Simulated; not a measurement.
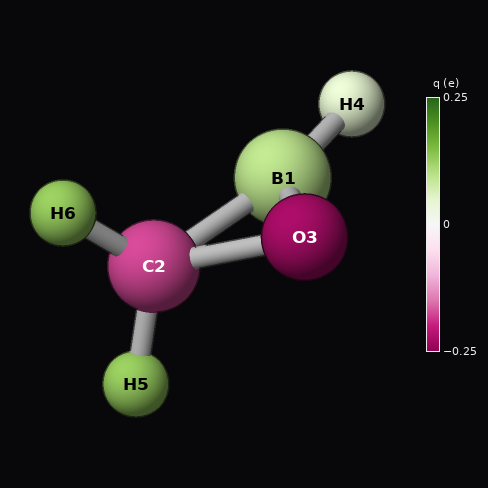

Atoms are coloured by their Mulliken charges. The geometry was computed by an optimisation with PBE0-D4/def2-TZVP. No frequency run is at hand to confirm it as a minimum. Properties computed with RKS PBE0-D4/def2-TZVP.

Q: Which atom carries the highest charge (most positive or least negative)?

A: H5, H6 (0.13 e).

Q: And the lowest?

A: O3 (−0.23 e).

Give the Mulliken charges atom by atom.

```
atom  value (e)
  B1       0.09
  C2      −0.17
  O3      −0.23
  H4       0.05
  H5       0.13
  H6       0.13
```

Mulliken values depend strongly on the basis set and can even reverse the polarity of a bond.

The PBE0-D4/def2-TZVP relaxation behind this (6 atoms in its input) needed 9 s (wall time) on 2 threads of Arm Neoverse V1. The host was shared, so the time is rough. The program was a development build.
